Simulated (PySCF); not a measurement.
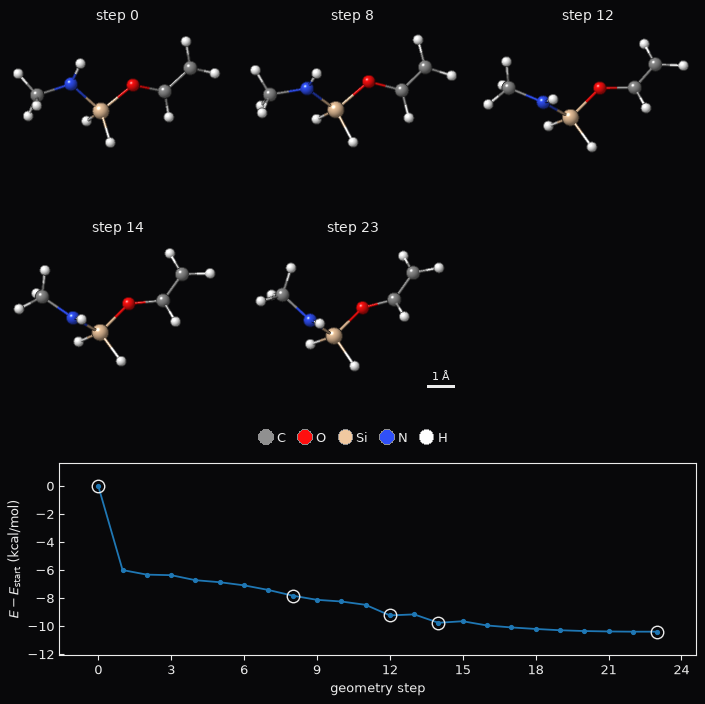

Frames of a relaxation of C3H9NOSi, marked on the history of the run. The picture is a ball-and-stick view, seen at a tilt.

The start comes from GFN2-xTB. Its atoms were then displaced at random by about 0.01 Å.

All numbers below come from PBE0-D3(BJ)/def2-SVP geometry optimisation, gas phase (PySCF). 

> What happens along the run?

Over 23 geometry steps the energy falls by 10.4 kcal/mol. An H atom moves most after the best rigid fit: 2.00 Å. By element the largest moves are H 2.00 Å, N 1.02 Å, O 0.87 Å, C 0.64 Å, Si 0.53 Å. Near-neighbour distances that change, for instance: O–Si 1.585 → 1.687 Å, C–H 1.066 → 1.101 Å, H–Si 1.453 → 1.484 Å, H–Si 1.478 → 1.493 Å. Bond angles that change, for instance: O–Si–N 100.1° → 116.1°, O–Si–H 113.3° → 102.7°, N–Si–H 115.0° → 106.5°. Among other motions, groups turn about O–Si by about 100°. From step 0 to 8: an H atom moves most (0.75 Å), energy −7.82 kcal/mol. From step 8 to 12: an H atom moves most (1.02 Å), energy −1.41 kcal/mol. From step 12 to 14: an H atom moves most (0.34 Å), energy −0.53 kcal/mol. From step 14 to 23: H atoms move most (0.49 Å), energy −0.63 kcal/mol.

```
step  E − E(0), kcal/mol
   0                0.00
   1               -5.99
   2               -6.32
   3               -6.36
   4               -6.71
   5               -6.86
   6               -7.08
   7               -7.41
   8               -7.82
   9               -8.12
  10               -8.23
  11               -8.47
  12               -9.23
  13               -9.15
  14               -9.75
  15               -9.64
  16               -9.94
  17              -10.08
  18              -10.19
  19              -10.28
  20              -10.34
  21              -10.37
  22              -10.39
  23              -10.39
```

Run time: the PBE0-D3(BJ)/def2-SVP geometry optimisation behind this (15 atoms in its input) took 2.6 min (wall time) on one thread of Arm Neoverse V2, with a peak memory of 0.56 GiB. The host was shared with other jobs, which can slow a run.
